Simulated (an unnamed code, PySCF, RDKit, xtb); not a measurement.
# C4H12FNSi: ranking a sample of isomers

A sample of isomers of C4H12FNSi is drawn. Aim: find which of them has the lowest free energy at 298.15 K, then its properties. The sample is small against all isomers, and the most stable one of this formula need not be in it.

The funnel: GFN2-xTB relaxations, single points with a density functional, relaxations at B3LYP-D3(BJ)/def2-SVP, harmonic vibrations (at GFN2-xTB), and a last energy at a higher level. All values are calculated.

## Step 1: Possible bonding patterns

Isomers were taken from a list of plausible structures; this is a sample, not all of them. That gives 12 candidates.

| label | SMILES | spin |
| --- | --- | --- |
| c018 | N[SiH2]CCCCF | singlet |
| c028 | CCN[SiH2]CCF | singlet |
| c196 | CN(C)[Si@H](C)CF | singlet |
| c382 | C[C@H](CCF)N[SiH3] | singlet |
| c432 | CC(C)(CF)[SiH2]N | singlet |
| c475 | CC[C@H](CF)[SiH2]N | singlet |
| c611 | CN[Si@H](C)CCF | singlet |
| c807 | CN(C)C[SiH2]CF | singlet |
| c821 | CN([SiH3])CCCF | singlet |
| c862 | CC[Si@H](F)N(C)C | singlet |
| c911 | CC(C)CN[SiH2]F | singlet |
| c927 | CC(C)[Si@H](N)CF | singlet |

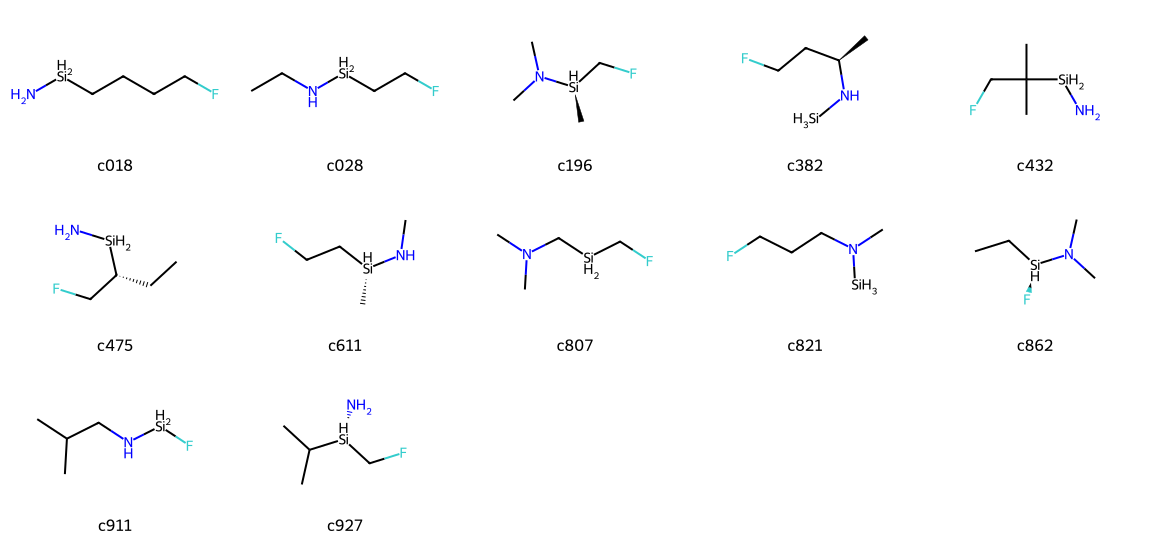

Structural formulas of the candidates.

Candidates are built by distance geometry, with a force field where one applies, in up to four conformers (letters a to d).

## Step 2: Cheap relaxation of all starts

All 48 starts are relaxed the same way. One of them, c432a (taken from a list of plausible isomers, embedded by distance geometry and MMFF94), in full:

start.xyz reads:

```xyz
19
c432a
C     -0.726698     1.446825    -1.554212
C     -1.054506     0.209772    -0.695618
C      0.252107    -0.528310    -0.342258
C     -1.777753     0.683928     0.548426
F     -2.029684    -0.380387     1.385367
N     -1.536108    -1.380281    -3.226439
Si    -2.203163    -0.982451    -1.748162
H     -0.037405     2.138495    -0.964924
H     -1.607056     2.036067    -1.814531
H     -0.178209     1.218424    -2.428860
H      0.076579    -1.414492     0.280228
H      0.936460     0.156103     0.228140
H      0.816052    -0.836093    -1.167796
H     -1.172526     1.379706     1.160432
H     -2.718138     1.179102     0.328848
H     -3.489812    -0.267999    -2.014570
H     -2.462592    -2.280182    -0.989091
H     -1.620711    -0.563490    -3.842488
H     -2.082225    -2.096958    -3.651295
```

The run is started by

```sh
$ xtb start.xyz --gfn 2 --opt
```

The program printed (excerpt; [...] marks lines left out):

```text
* xtb version 6.7.1
[...]
          :  # basis functions                  46          :
[...]
          :  # electrons                        44          :
[...]
          :  Hamiltonian                  GFN2-xTB          :
[...]
          :  net charge                          0          :
          :  unpaired electrons                  0          :
[...]
   *** convergence criteria satisfied after 13 iterations ***
[...]
   *** GEOMETRY OPTIMIZATION CONVERGED AFTER 15 ITERATIONS ***
[...]
   *** convergence criteria satisfied after 3 iterations ***
[...]
         ::                     SUMMARY                     ::
         :::::::::::::::::::::::::::::::::::::::::::::::::::::
         :: total energy             -24.087048510187 Eh    ::
         :: gradient norm              0.000680786711 Eh/a0 ::
         :: HOMO-LUMO gap              5.926228766563 eV    ::
         ::.................................................::
         :: SCC energy               -24.354024054335 Eh    ::
         :: -> isotropic ES            0.040338400559 Eh    ::
         :: -> anisotropic ES          0.006835386402 Eh    ::
         :: -> anisotropic XC          0.002000848338 Eh    ::
         :: -> dispersion             -0.013539691891 Eh    ::
         :: repulsion energy           0.266975544148 Eh    ::
         :: add. restraining           0.000000000000 Eh    ::
         :: total charge              -0.000000000000 e     ::
         :::::::::::::::::::::::::::::::::::::::::::::::::::::
[...]
        22        2.0000           -0.3812439             -10.3742 (HOMO)
        23                         -0.1634590              -4.4479 (LUMO)
[...]
          | TOTAL ENERGY              -24.087048510187 Eh   |
          | GRADIENT NORM               0.000680786711 Eh/α |
          | HOMO-LUMO GAP               5.926228766563 eV   |
           -------------------------------------------------
[...]
```

## Step 3: Distinct minima at GFN2-xTB

48 of the 48 relaxations converged; 1 ended on a minimum already found. 47 distinct structures remain, the lowest 22 here:

| label | start | SMILES after | spin | energy (kcal/mol) |
| --- | --- | --- | --- | --- |
| c911a | drawn | CC(C)CN[SiH2]F | singlet | 0.0 |
| c911b | drawn | CC(C)CN[SiH2]F | singlet | 1.5 |
| c911c | drawn | CC(C)CN[SiH2]F | singlet | 1.7 |
| c911d | drawn | CC(C)CN[SiH2]F | singlet | 1.8 |
| c862a | drawn | CC[Si@H](F)N(C)C | singlet | 12.1 |
| c862b | drawn | CC[Si@H](F)N(C)C | singlet | 12.3 |
| c862c | drawn | CC[Si@H](F)N(C)C | singlet | 13.5 |
| c862d | drawn | CC[Si@H](F)N(C)C | singlet | 13.8 |
| c382b | drawn | C[C@H](CCF)N[SiH3] | singlet | 42.7 |
| c382a | drawn | C[C@H](CCF)N[SiH3] | singlet | 42.8 |
| c382c | drawn | C[C@H](CCF)N[SiH3] | singlet | 43.8 |
| c382d | drawn | C[C@H](CCF)N[SiH3] | singlet | 43.9 |
| c821a | drawn | CN([SiH3])CCCF | singlet | 45.4 |
| c821b | drawn | CN([SiH3])CCCF | singlet | 45.6 |
| c821c | drawn | CN([SiH3])CCCF | singlet | 45.8 |
| c821d | drawn | CN([SiH3])CCCF | singlet | 47.3 |
| c432a | drawn | CC(C)(CF)[SiH2]N | singlet | 50.9 |
| c432d | drawn | CC(C)(CF)[SiH2]N | singlet | 51.3 |
| c028c | drawn | CCN[SiH2]CCF | singlet | 51.4 |
| c432b | drawn | CC(C)(CF)[SiH2]N | singlet | 51.4 |
| c432c | drawn | CC(C)(CF)[SiH2]N | singlet | 51.6 |
| c028b | drawn | CCN[SiH2]CCF | singlet | 51.9 |

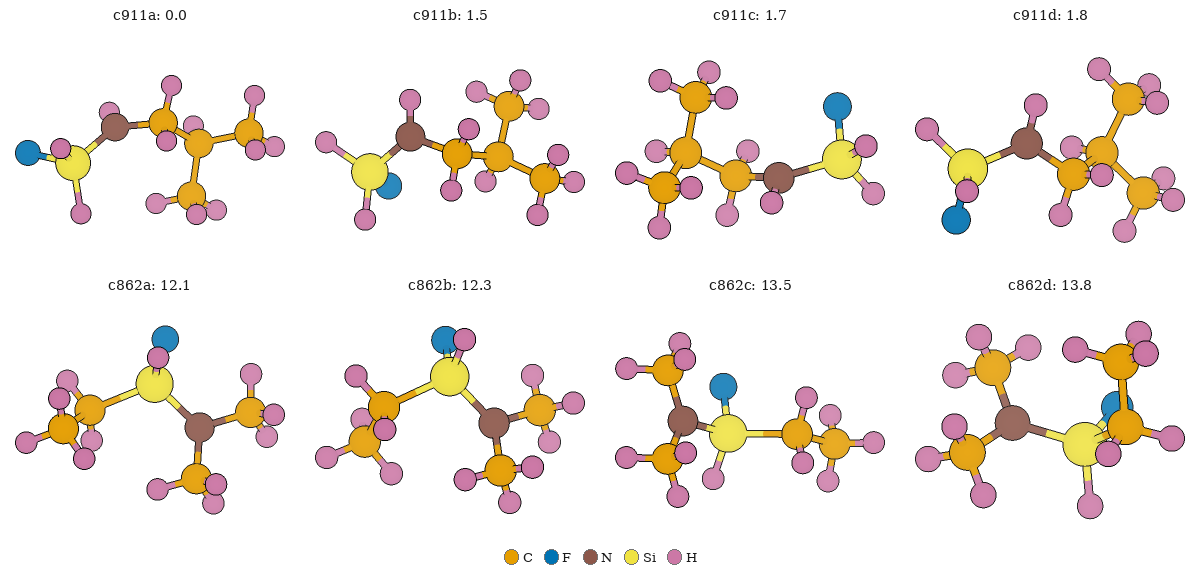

The 8 lowest minima that did not fall apart, with their GFN2-xTB energies in kcal/mol.

## Step 4: Single points on the low minima

A choice of the minima (the low ones first, few conformers of a pattern, up to a cap) and the lowest that fell apart get a single point at r2SCAN-D4/def2-SVP on the tight-binding geometry, and one at HF/STO-3G for comparison. The lowest singlets are also tried as triplets at the same geometry (label ending in t). Within 30 kcal/mol but not screened, among others: c911c, c911d, c862c, c862d. The first, c911a:

input.yaml reads:

```yaml
crystal:
  periodic: [false, false, false]
  atoms:
    - {symbol: C, position_ang: [-1.483761, 1.454450, -2.965469]}
    - {symbol: C, position_ang: [-1.069353, 0.246285, -2.129767]}
    - {symbol: C, position_ang: [0.281742, 0.490775, -1.465659]}
    - {symbol: C, position_ang: [-2.151889, -0.063630, -1.083875]}
    - {symbol: F, position_ang: [-1.283705, -2.947171, 1.541669]}
    - {symbol: N, position_ang: [-1.897974, -1.265560, -0.332754]}
    - {symbol: Si, position_ang: [-1.459182, -1.364092, 1.311027]}
    - {symbol: H, position_ang: [-1.583580, 2.334223, -2.333505]}
    - {symbol: H, position_ang: [-2.437196, 1.275567, -3.457654]}
    - {symbol: H, position_ang: [-0.737638, 1.662655, -3.728613]}
    - {symbol: H, position_ang: [-0.981084, -0.624351, -2.791030]}
    - {symbol: H, position_ang: [1.043335, 0.687489, -2.216960]}
    - {symbol: H, position_ang: [0.224809, 1.348609, -0.798660]}
    - {symbol: H, position_ang: [0.585984, -0.376908, -0.886342]}
    - {symbol: H, position_ang: [-2.223784, 0.765746, -0.377768]}
    - {symbol: H, position_ang: [-3.118764, -0.153605, -1.597536]}
    - {symbol: H, position_ang: [-1.783304, -2.076034, -0.921985]}
    - {symbol: H, position_ang: [-0.168756, -0.791330, 1.685849]}
    - {symbol: H, position_ang: [-2.547499, -0.925404, 2.174172]}
basis:
  gaussian: {orbitals: def2-SVP}
hamiltonian: {xc: {name: r2SCAN}, dispersion: d4}
scf: {lower_state_search: "off"}
```

The run is started by

```sh
$ dft run input.yaml --threads 4 --pin off --max-ram 7830MiB --events-out events.jsonl --progress --plain --runs-dir runs
```

The program printed (excerpt; [...] marks lines left out):

```text
Warning: RAYON_NUM_THREADS=4 ignored (pool sized by the plan → 4); use --threads N
Functional definition: r2SCAN
  name "r2SCAN"
[...]
1844 factors; their error is unknown
[...]
mean field -16416.11602373 eV, -603.2811366290 hartree, gradient 5.5e-6 eV, S^2 0.000000; 0 other end points of the search recorded, 0 dependent functions left out
reference -16416.11603614 eV, -603.2811370851 hartree; 33, 33 occupied and 129, 129 virtual orbitals, 1844 factors
Total energy: -16416.23315457 eV, -603.2854411079 hartree
Checks for a lower state left out: stability, starts, cluster_reference, orbital_swaps, neighbouring_geometries, increment
```

It took 2 s on 4 threads of Arm Neoverse V1, shared host; peak memory 0.22 GiB.

Relative energies in kcal/mol, each column from its lowest structure that stays in one piece:

| label | SMILES | spin | GFN2-xTB | HF/STO-3G | r2SCAN-D4/def2-SVP |
| --- | --- | --- | --- | --- | --- |
| c911b | CC(C)CN[SiH2]F | singlet | 1.5 | 4.1 | 0.0 |
| c862b | CC[Si@H](F)N(C)C | singlet | 12.3 | 0.0 | 1.9 |
| c862a | CC[Si@H](F)N(C)C | singlet | 12.1 | 0.6 | 3.4 |
| c911a | CC(C)CN[SiH2]F | singlet | 0.0 | 7.9 | 4.9 |
| c862bt | CC[Si@H](F)N(C)C | triplet | – | – | 138.4 |
| c911bt | CC(C)CN[SiH2]F | triplet | – | – | 147.0 |

## Step 5: Relaxing the best candidates

3 candidates are relaxed at B3LYP-D3(BJ)/def2-SVP (chosen among the lowest in one piece, one conformer a pattern, with other spins of them). The first, c911b:

input.yaml reads:

```yaml
crystal:
  periodic: [false, false, false]
  atoms:
    - {symbol: C, position_ang: [-2.329121, 1.700202, -0.572173]}
    - {symbol: C, position_ang: [-1.264412, 0.719479, -1.056686]}
    - {symbol: C, position_ang: [-0.192647, 1.446650, -1.863661]}
    - {symbol: C, position_ang: [-0.616181, -0.021723, 0.124090]}
    - {symbol: F, position_ang: [-3.168908, -2.314004, -0.812219]}
    - {symbol: N, position_ang: [-1.541398, -0.817217, 0.900014]}
    - {symbol: Si, position_ang: [-2.136808, -2.349155, 0.438825]}
    - {symbol: H, position_ang: [-2.767646, 2.227877, -1.415838]}
    - {symbol: H, position_ang: [-3.127298, 1.175589, -0.052022]}
    - {symbol: H, position_ang: [-1.891999, 2.434309, 0.102938]}
    - {symbol: H, position_ang: [-1.746109, -0.028999, -1.694315]}
    - {symbol: H, position_ang: [-0.636483, 1.949219, -2.719694]}
    - {symbol: H, position_ang: [0.304071, 2.193413, -1.247181]}
    - {symbol: H, position_ang: [0.557193, 0.747552, -2.226735]}
    - {symbol: H, position_ang: [0.153478, -0.694147, -0.262982]}
    - {symbol: H, position_ang: [-0.130863, 0.703586, 0.786209]}
    - {symbol: H, position_ang: [-2.100037, -0.248772, 1.516076]}
    - {symbol: H, position_ang: [-2.928835, -2.848331, 1.546899]}
    - {symbol: H, position_ang: [-1.032608, -3.148681, -0.060079]}
basis:
  gaussian: {orbitals: def2-SVP}
hamiltonian: {xc: {name: B3LYP}, dispersion: d3bj}
scf: {lower_state_search: "off"}
relax: {f_tol: 0.006}
```

The run is started by

```sh
$ dft run input.yaml --threads 4 --pin off --max-ram 7830MiB --events-out events.jsonl --progress --plain --runs-dir runs
```

The program printed (excerpt; [...] marks lines left out):

```text
Warning: RAYON_NUM_THREADS=4 ignored (pool sized by the plan → 4); use --threads N
[...]
Functional definition: B3LYP
  name "B3LYP"
[...]
1797 factors; integrals over basis functions are off by at most 3.7e-4 eV
[...]
mean field -16422.48916474 eV, -603.5153452413 hartree, gradient 3.9e-6 eV, S^2 0.000000; 0 other end points of the search recorded, 0 dependent functions left out
[...]
Atom 15 at    -0.095643     0.677349     0.763753 Å, force     0.000506     0.000189    -0.000084 eV/Å
Atom 16 at    -2.109938    -0.272326     1.559653 Å, force     0.000282     0.000176     0.000598 eV/Å
Atom 17 at    -2.903186    -2.920910     1.606080 Å, force     0.000202    -0.000265     0.001000 eV/Å
Atom 18 at    -1.026716    -3.200157    -0.011091 Å, force     0.000520    -0.000395    -0.000054 eV/Å
Dipole moment:     0.183396     0.267486     0.208571 e Å
Checks for a lower state left out: stability, starts, cluster_reference, orbital_swaps, neighbouring_geometries, increment
```

Wall time 18 s (4 threads of Arm Neoverse V1, shared host); peak memory 0.45 GiB.

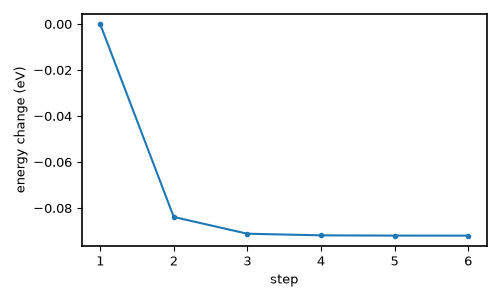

Energy along the run, all evaluated steps.

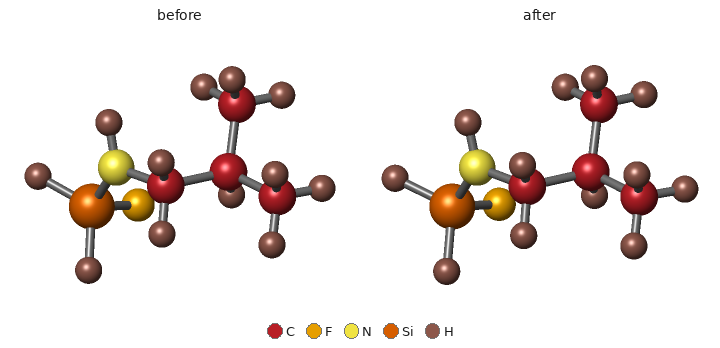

Before and after, at one scale.

After the run. Some bond lengths: C1–C2 1.530 Å, C2–C3 1.530 Å, C2–C4 1.541 Å, C4–N6 1.458 Å, F5–Si7 1.638 Å, N6–Si7 1.713 Å, C1–H8 1.101 Å, C1–H9 1.101 Å, C1–H10 1.104 Å, C2–H11 1.106 Å, C3–H12 1.101 Å, C3–H13 1.104 Å, C3–H14 1.102 Å, C4–H15 1.104 Å, C4–H16 1.106 Å, N6–H17 1.015 Å. Some angles: C1–C2–C3 111.6°, C1–C2–C4 111.6°, C3–C2–C4 110.2°, C2–C4–N6 115.3°, C4–N6–Si7 124.4°, F5–Si7–N6 113.5°, C1–C2–H11 107.8°, C3–C2–H11 108.6°, C4–C2–H11 106.9°, C2–C1–H8 111.2°.

## Step 6: The relaxed candidates

| label | spin | r2SCAN-D4/def2-SVP (kcal/mol) | B3LYP-D3(BJ)/def2-SVP, relaxed (kcal/mol) | time | note |
| --- | --- | --- | --- | --- | --- |
| c911b | singlet | 0.0 | 0.0 | 18 s |  |
| c862b | singlet | 1.9 | 0.8 | 71 s |  |
| c862bt | triplet | 138.4 | 89.6 | 3 min | fell apart ([CH3][CH2][SiH][F].[CH3][N][CH3] ‡) |

‡ marks the bonded skeleton alone, with all bonds drawn single: no Lewis structure was assigned that passes a check against the bond lengths.

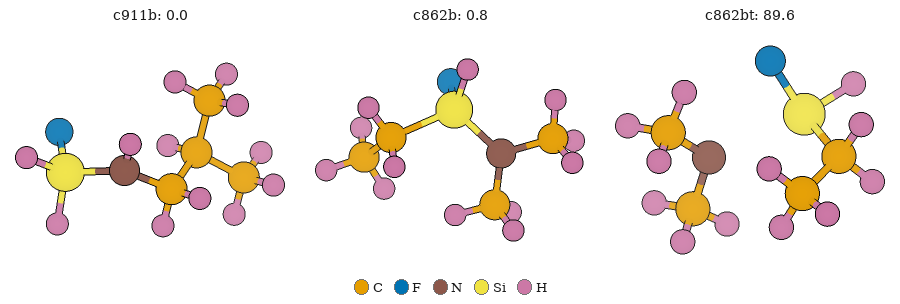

The relaxed structures, with energies at B3LYP-D3(BJ)/def2-SVP in kcal/mol.

## Step 7: Harmonic analysis of the finalists

The lowest few in one piece go on as finalists (c862bt drops out). In this search the thermal terms come from GFN2-xTB at its own nearest minimum. The first, c911b:

start.xyz reads:

```xyz
19
c911b
C     -2.342253     1.709637    -0.586640
C     -1.258344     0.743285    -1.067322
C     -0.171737     1.467000    -1.864896
C     -0.629382    -0.032765     0.105542
F     -3.207680    -2.310267    -0.806938
N     -1.561750    -0.819639     0.903073
Si    -2.159336    -2.360348     0.451284
H     -2.803943     2.243512    -1.431951
H     -3.145131     1.176388    -0.054720
H     -1.920561     2.467602     0.097048
H     -1.739598    -0.003968    -1.724827
H     -0.596021     1.988248    -2.737279
H      0.337611     2.222559    -1.242011
H      0.595278     0.765949    -2.232589
H      0.141719    -0.714302    -0.294701
H     -0.095643     0.677349     0.763753
H     -2.109938    -0.272326     1.559653
H     -2.903186    -2.920910     1.606080
H     -1.026716    -3.200157    -0.011091
```

The run is started by

```sh
$ xtb start.xyz --gfn 2 --ohess tight
```

The program printed (excerpt; [...] marks lines left out):

```text
[...]
         ::                     SUMMARY                     ::
         :::::::::::::::::::::::::::::::::::::::::::::::::::::
         :: total energy             -24.165871721488 Eh    ::
         :: gradient norm              0.000241528665 Eh/a0 ::
         :: HOMO-LUMO gap              5.489067870404 eV    ::
         ::.................................................::
         :: SCC energy               -24.437636398550 Eh    ::
         :: -> isotropic ES            0.037788955821 Eh    ::
         :: -> anisotropic ES          0.006401796981 Eh    ::
         :: -> anisotropic XC          0.010055953424 Eh    ::
         :: -> dispersion             -0.012667644304 Eh    ::
         :: repulsion energy           0.271764677062 Eh    ::
         :: add. restraining           0.000000000000 Eh    ::
         :: total charge               0.000000000000 e     ::
         :::::::::::::::::::::::::::::::::::::::::::::::::::::
[...]
          | TOTAL ENERGY              -24.165871721488 Eh   |
          | TOTAL ENTHALPY            -23.998226383059 Eh   |
          | TOTAL FREE ENERGY         -24.044415923971 Eh   |
          | GRADIENT NORM               0.000241451948 Eh/α |
[...]
```

## Step 8: Thermal terms of the finalists

As xtb prints them, at 298.15 K, with its own treatment of low modes:

| label | SMILES | spin | lowest mode (cm⁻¹) | zero-point (kcal/mol) | G − E (kcal/mol) |
| --- | --- | --- | --- | --- | --- |
| c911b | CC(C)CN[SiH2]F | singlet | 31 | 98.3 | 76.2 |
| c862b | CC[Si@H](F)N(C)C | singlet | 56 | 98.9 | 76.7 |

## Step 9: The final energy

Single points at CCSD(T)/def2-SVP + MP2/def2-TZVPP - MP2/def2-SVP on the refined geometries decide the order.

c911b, CCSD(T)/def2-SVP:

input.yaml reads:

```yaml
crystal:
  periodic: [false, false, false]
  atoms:
    - {symbol: C, position_ang: [-2.342253, 1.709637, -0.586640]}
    - {symbol: C, position_ang: [-1.258344, 0.743285, -1.067322]}
    - {symbol: C, position_ang: [-0.171737, 1.467000, -1.864896]}
    - {symbol: C, position_ang: [-0.629382, -0.032765, 0.105542]}
    - {symbol: F, position_ang: [-3.207680, -2.310267, -0.806938]}
    - {symbol: "N", position_ang: [-1.561750, -0.819639, 0.903073]}
    - {symbol: Si, position_ang: [-2.159336, -2.360348, 0.451284]}
    - {symbol: H, position_ang: [-2.803943, 2.243512, -1.431951]}
    - {symbol: H, position_ang: [-3.145131, 1.176388, -0.054720]}
    - {symbol: H, position_ang: [-1.920561, 2.467602, 0.097048]}
    - {symbol: H, position_ang: [-1.739598, -0.003968, -1.724827]}
    - {symbol: H, position_ang: [-0.596021, 1.988248, -2.737279]}
    - {symbol: H, position_ang: [0.337611, 2.222559, -1.242011]}
    - {symbol: H, position_ang: [0.595278, 0.765949, -2.232589]}
    - {symbol: H, position_ang: [0.141719, -0.714302, -0.294701]}
    - {symbol: H, position_ang: [-0.095643, 0.677349, 0.763753]}
    - {symbol: H, position_ang: [-2.109938, -0.272326, 1.559653]}
    - {symbol: H, position_ang: [-2.903186, -2.920910, 1.606080]}
    - {symbol: H, position_ang: [-1.026716, -3.200157, -0.011091]}
basis:
  gaussian: {orbitals: def2-SVP}
correlation: {method: ccsd_t, frozen_orbitals: {C: 1, F: 1, H: 0, Si: 5, "N": 1}}
```

The run is started by

```sh
$ dft run input.yaml --threads 4 --pin off --max-ram 7830MiB --events-out events.jsonl --progress --plain --runs-dir runs
```

The program printed (excerpt; [...] marks lines left out):

```text
Warning: RAYON_NUM_THREADS=4 ignored (pool sized by the plan → 4); use --threads N
Functional definition: HF
  name "HF"
[...]
1644 factors; integrals over basis functions are off by at most 1.2e-3 eV
[...]
mean field -16355.22407272 eV, -601.0433987034 hartree, gradient 7.5e-7 eV, S^2 0.000000; 0 other end points of the search recorded, 0 dependent functions left out
11 core orbitals not correlated: weight in the atoms' cores, before any rotation towards them, 1.000 or more for the frozen orbitals, at most 0.000 for the correlated occupied ones
reference -16355.22407272 eV, -601.0433987034 hartree; 22, 22 occupied and 129, 129 virtual orbitals, 1644 factors
second order -28.11195816 eV of doubles, -0.00000000 eV of singles
cycle   1  -29.38931678 eV  change    -1.3e0 eV  update   1.1e-1
[...]
cycle   8  -30.26258405 eV  change    4.8e-5 eV  update   5.4e-5
perturbative correction -0.80626127 eV, -0.0296295551 hartree
Total energy: -16386.29291803 eV, -602.1851577094 hartree
```

Wall time 53 s (4 threads of Arm Neoverse V1, shared host); peak memory 1.8 GiB.

## Step 10: c911b at MP2/def2-TZVPP

Changes to input.yaml since step 9:

```diff
@@ -23,3 +23,6 @@
 basis:
-  gaussian: {orbitals: def2-SVP}
-correlation: {method: ccsd_t, frozen_orbitals: {C: 1, F: 1, H: 0, Si: 5, "N": 1}}
+  gaussian:
+    orbitals: def2-TZVPP
+correlation:
+  method: mp2
+  frozen_orbitals: {C: 1, F: 1, H: 0, Si: 5, "N": 1}
```

The run is started by

```sh
$ dft run input.yaml --threads 4 --pin off --max-ram 7830MiB --events-out events.jsonl --progress --plain --runs-dir runs
```

The program printed (excerpt; [...] marks lines left out):

```text
Warning: RAYON_NUM_THREADS=4 ignored (pool sized by the plan → 4); use --threads N
[... 2 set-up lines as earlier in the session ...]
[...]
2311 factors; integrals over basis functions are off by at most 7.7e-4 eV
[...]
mean field -16368.05906635 eV, -601.5150760193 hartree, gradient 9.9e-6 eV, S^2 0.000000; 0 other end points of the search recorded, 0 dependent functions left out
11 core orbitals not correlated: weight in the atoms' cores, before any rotation towards them, 1.000 or more for the frozen orbitals, at most 0.000 for the correlated occupied ones
reference -16368.05906635 eV, -601.5150760193 hartree; 22, 22 occupied and 363, 363 virtual orbitals, 2311 factors
second order -35.15677517 eV of doubles, -0.00000000 eV of singles
Total energy: -16403.21584151 eV, -602.8070636765 hartree
```

Run time: 12 s. Hardware: 4 threads of Arm Neoverse V1, shared host; peak memory 1.7 GiB.

(Continued in part 2 of 2.)
